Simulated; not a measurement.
## Electronic structure of C$_{2}$H$_{7}$FOSi$_{3}$ (SMILES C#C[SiH2]O[SiH2][SiH2]F) in real space

```xyz
14

C    -0.1208   -1.0904    2.4052
C    -0.8957   -0.6529    1.5735
F     1.8752    3.6007    2.3207
O    -1.6392    1.6272    0.0620
Si   -2.0486    0.0463    0.3187
Si   -0.6183    2.8679    0.5194
Si    1.0099    2.2222    2.1018
H     0.5622   -1.4787    3.1394
H    -1.9132   -0.7230   -0.9436
H    -3.4368   -0.0433    0.8375
H    -1.4328    3.9750    1.0989
H     0.0791    3.3835   -0.6936
H     0.4512    1.8305    3.4241
H     1.9483    1.1762    1.6123
```

Geometry: B3LYP-D3(BJ)/def2-SVP.

Level of theory: isolated molecule in a Gaussian basis; Kohn-Sham density functional theory, functional PBE0.

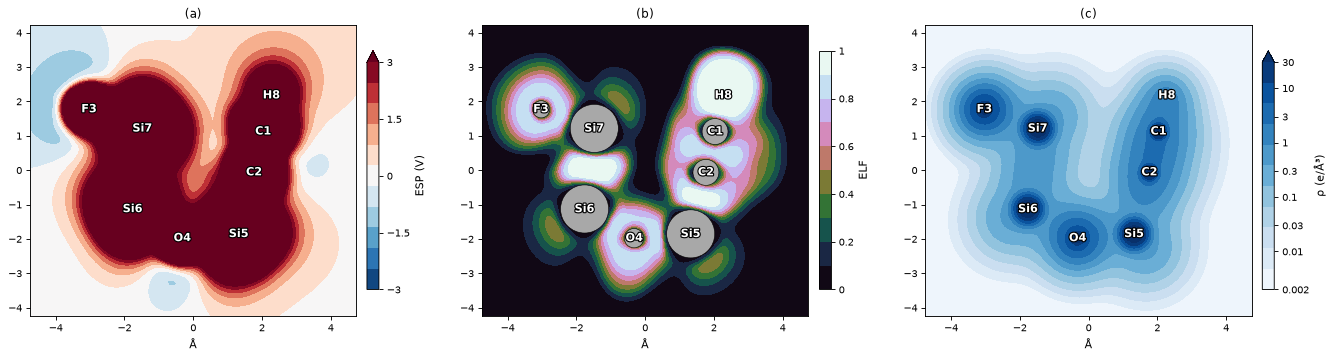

Figure 1. (a) electrostatic potential; (b) electron localisation function; (c) electron density on the plane of atoms F3, Si7 and Si6. Grey discs cover the atomic cores in the ELF map.

### Describe what can be read from this map.

- Atoms in the plane: C, F, O, Si and H.
- C–C (1.22 Å): ρ at the midpoint is about 2.7 e/Å³; the ELF peaks at about 0.85 between the atoms: a short, multiple covalent bond.
- Si–F (1.64 Å): ρ at the midpoint is about 0.97 e/Å³; the ELF peaks at about 0.85 in the valence shell of F, 0.6 Å from its nucleus, and is about 0.50 at the midpoint.
- Si–O (1.65 Å): ρ is about 1 e/Å³ halfway; the ELF peaks at about 0.85 between the atoms: a polar covalent bond.
- C–Si (1.84 Å): ρ is about 0.95 e/Å³ halfway; the ELF peaks at about 0.95 between the atoms: a shared electron pair.
- Si–Si (2.36 Å): the density is about 0.66 e/Å³ at the midpoint; the ELF peaks at about 1 between the atoms; a shared electron pair.
- The ELF also peaks beside O4 and F3, away from the bonds: lone-pair regions.
- In this plane, outside the dense part of the molecule, the potential is most negative (−1.2 V) near F3.

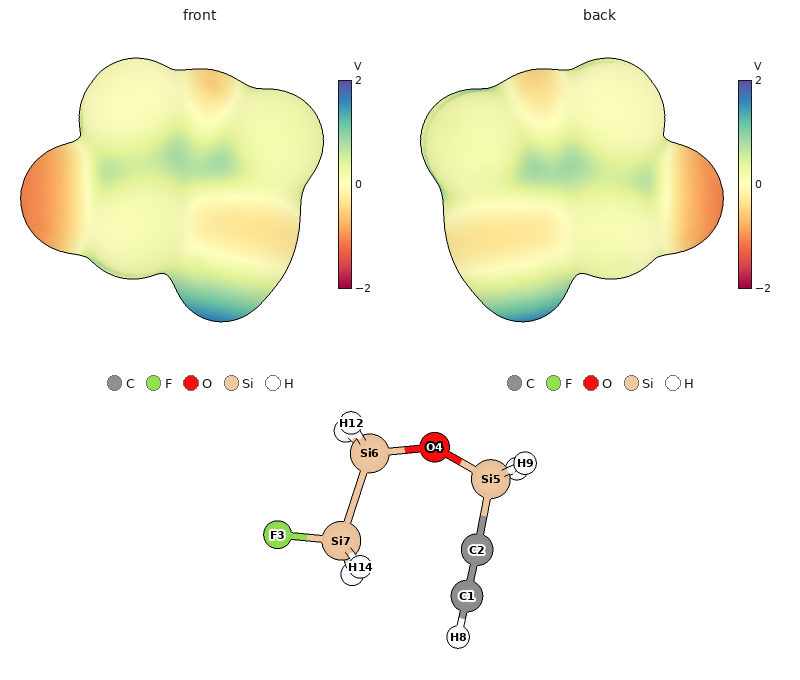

Figure 2. The electrostatic potential painted on the density surface at 0.001 e/bohr³, seen from the front and from behind; the colour scale runs from red (negative) to blue (positive). The bare structure is drawn below in the same view.

### Describe the electrostatic potential map.

The most negative region (about −1.0 V, or −23 kcal/mol for a unit charge) lies over F3, the most positive (about +1.6 V, or +37 kcal/mol for a unit charge) over H8.

### What dipole moment does the calculation give?

Its dipole moment is 2.09 D.

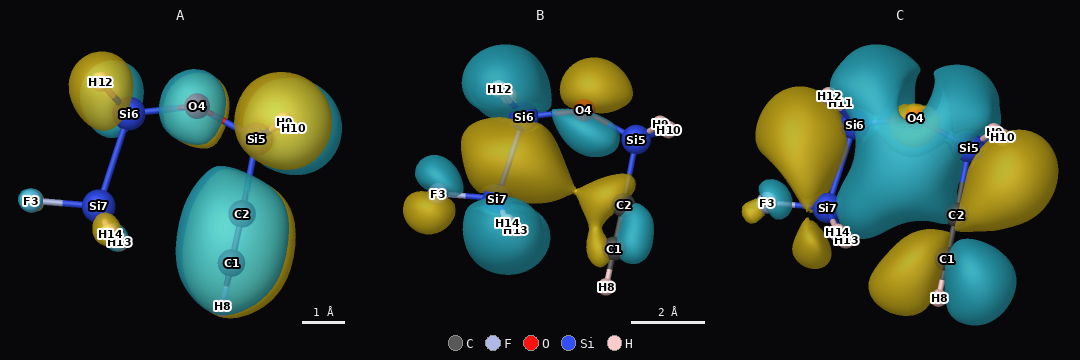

Figure 3. Three frontier orbitals at ±0.05 Å⁻³ᐟ² (yellow and cyan are the two phases), in no order.

### Which picture is the HOMO−1, the HOMO and the LUMO?

A is the HOMO−1 (−8.56 eV). Its weight (Hirshfeld) is mainly on C1 (about 30 %), C2 (about 25 %), Si5 (about 10 %), H10 (about 10 %), H9 (about 10 %) and O4 (about 5 %). B is the HOMO (−8.04 eV). It lies mainly on Si7 (about 30 %), Si6 (about 25 %), O4 (about 15 %) and F3 (about 5 %). C is the LUMO (−1.22 eV). It lies mainly on Si6 (about 20 %), Si5 (about 20 %), C1 (about 15 %), Si7 (about 15 %) and C2 (about 10 %).

### What is the HOMO–LUMO gap?

6.82 eV between the orbital energies.

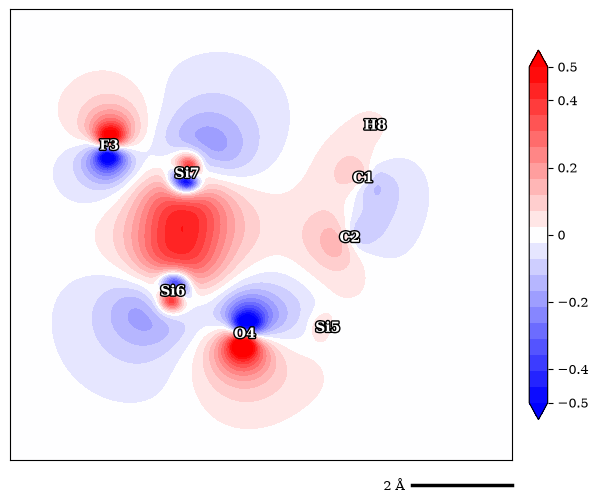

Figure 4. The HOMO on the plane of atoms F3, Si7 and Si6 (values in Å⁻³ᐟ²; the overall sign is arbitrary).

### What is the character of this orbital?

By Hirshfeld shares it lies mainly on Si7 (about 30 %), Si6 (about 25 %), O4 (about 15 %) and F3 (about 5 %). Its energy is −8.04 eV.

Cost: the run behind this (14 atoms in its input) took 6.6 s on 4 threads of Arm Neoverse V1. Launch command: `dft run input.yaml --threads 4 --pin off --max-ram 7830MiB --events-out events.jsonl --progress --plain --runs-dir runs`. The host was shared with other jobs. The program was a development build.
